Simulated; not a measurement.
# Ligand exchange: C2H4O2 + C2H8SiTe → C2H6O2Si + C2H6Te

Species: C2H4O2 (acetic acid) `CC(=O)O`, singlet; C2H8SiTe `CC[Te][SiH3]`, singlet; C2H6O2Si `CC(=O)O[SiH3]`, singlet; C2H6Te `CC[TeH]`, singlet. The partners trade H for SiH3: O–H and Te–SiH3 bonds give way to O–SiH3 and Te–H.

Shapes, held fixed at every level: PBE0-D4/def2-TZVP. Flexible molecules stand in one conformer, not always the lowest. Programs: an electronic-structure code. The zero-point and thermal change to 298 K, harmonic and unscaled (PBE0-D4/def2-TZVP), is -9.6 kJ/mol.

```tsv
level	kind	ΔH(298 K) (kJ/mol)	less CCSD(T)/def2-TZVPP	core time (sum over the molecules)
HF/def2-TZVPP	Hartree–Fock	-46.3	-11.4	–
SPW92/def2-TZVPP	LDA	-21.1	+13.8	20 s
PBE-D4/def2-TZVPP	GGA	-14.4	+20.5	36 s
r2SCAN0-D4/def2-TZVPP	global hybrid	-26.1	+8.8	70 s
wB97M-V/def2-TZVPP	range-separated hybrid	-32.8	+2.1	2.7 min
wB97X-V/def2-TZVPP	range-separated hybrid	-32.2	+2.7	1.9 min
CCSD/def2-TZVPP	coupled cluster or CI	-37.2	-2.3	–
CCSD(T)/def2-TZVPP	coupled cluster or CI	-34.9	0.0	44 min
```

The highest level, CCSD(T)/def2-TZVPP, gives ΔH(298 K) = -34.9 kJ/mol; the levels span -46.3 to -14.4. The column of differences is taken from that level and isn't an error. No measured value is set beside it here. For atoms past krypton def2 sets carry core potentials with scalar relativity. Correlated rows may include outer-core shells of Te, which these sets cover unevenly. Core time is wall time times threads, on shared x86 and Arm servers, and rough.

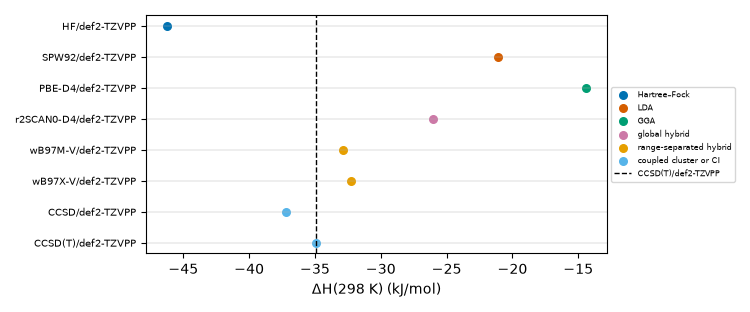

The values of the table, level by level.

Cost: 28 timed runs behind this (inputs of 8 to 12 atoms) took 0.55 s to 7.5 min of wall time each (median 8.3 s), on 2 to 4 threads (processor not recorded). Of these: PBE-D4/def2-TZVPP single point (4 runs), 1.1 to 4.7 s each; wB97X-V/def2-TZVPP single point (4 runs), 2.8 to 16 s each; wB97M-V/def2-TZVPP single point (4 runs), 3.6 to 22 s each; PBE0-D4/def2-TZVP vibrational analysis (4 runs), 43 s to 5.2 min each. Each time covers all that its run computed. The program was a development build.
